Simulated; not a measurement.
# Formation energy of La_B in BN

La on a B site (La_B) in BN (P6₃mc), in a supercell of 128 atoms, by r²SCAN. Formation energies are given with chemical potentials of the pure elements. For B that is the B-rich limit. Other conditions shift all charge states alike, by an amount that depends on the compounds of La too. The solid line is the lowest formation energy, dotted lines continue each charge state, and the slope is the charge.

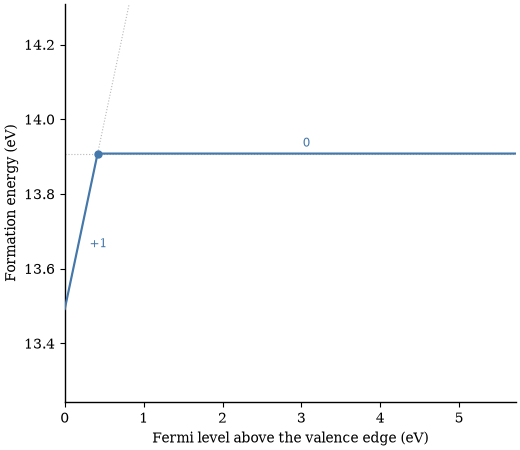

## Questions

1. Which charge state is the lowest with the Fermi level 4.6 eV above the valence edge, and what does the defect cost there?
2. Where is the level ε(+1/0)?
3. Does it act as a donor or an acceptor when the Fermi level is in the middle of the gap?

## Answers

1. 0, at 13.91 eV.
2. 0.42 eV above the valence edge, which is 5.30 eV below the conduction edge.
3. Neither: it is neutral there.

Charge states from +1 to −1 were run. In charge state −1 carriers would sit in a band of the host, so it is left out. The corrections for finite cell size reach 0.80 eV. The gap is 5.72 eV in r²SCAN, as a rule still less than the measured one. La is taken from the pure element. If one of its compounds is more stable under these conditions, the defect costs more, by the same amount in every charge state.

Values given without a source come from calculations.

Wall times in the study that this comes from, which may hold more runs than are used here, all on 4 threads of Arm Neoverse V1, shared host:

| run | level | formula | atoms | charge | k-mesh | cutoff | runs | wall time |
| --- | --- | --- | --- | --- | --- | --- | --- | --- |
| relaxation of atoms | r2SCAN, spin-polarised | LaB63N64 | 128 | -1 | 1×1×1 | 500 eV | 1 | 13 min |
| relaxation of atoms | r2SCAN | LaB63N64 | 128 | 0 | 1×1×1 | 500 eV | 1 | 4.3 min |
| relaxation of atoms | r2SCAN, spin-polarised | LaB63N64 | 128 | +1 | 1×1×1 | 500 eV | 1 | 13 min |
| relaxation of atoms | r2SCAN | BN | 16 | 0 | 2×2×2 | 500 eV | 1 | 4.3 s |
| SCF and bands | r2SCAN | BN | 4 | 0 | 12×12×7 | 500 eV | 2 | 5.1 to 5.2 s each |
| SCF and fields at the nuclei, from a saved state | r2SCAN, spin-polarised | LaB63N64 | 128 | -1 | 2×2×2 | 500 eV | 1 | 10 min |
| SCF, from a saved state | r2SCAN | LaB63N64 | 128 | 0 | 2×2×2 | 500 eV | 3 | 2.9 to 3.5 min each |
| SCF and fields at the nuclei, from a saved state | r2SCAN, spin-polarised | LaB63N64 | 128 | +1 | 2×2×2 | 500 eV | 1 | 8.9 min |
| SCF | r2SCAN | BN | 16 | 0 | 4×4×4 | 500 eV | 1 | 5.7 s |
| place-levels (post-processing) | r2SCAN | LaB63N64 | 128 | 0 | – | – | 1 | 0.55 s |

Each time is that of one step. Some steps read the files of earlier runs, which need not all be listed here.
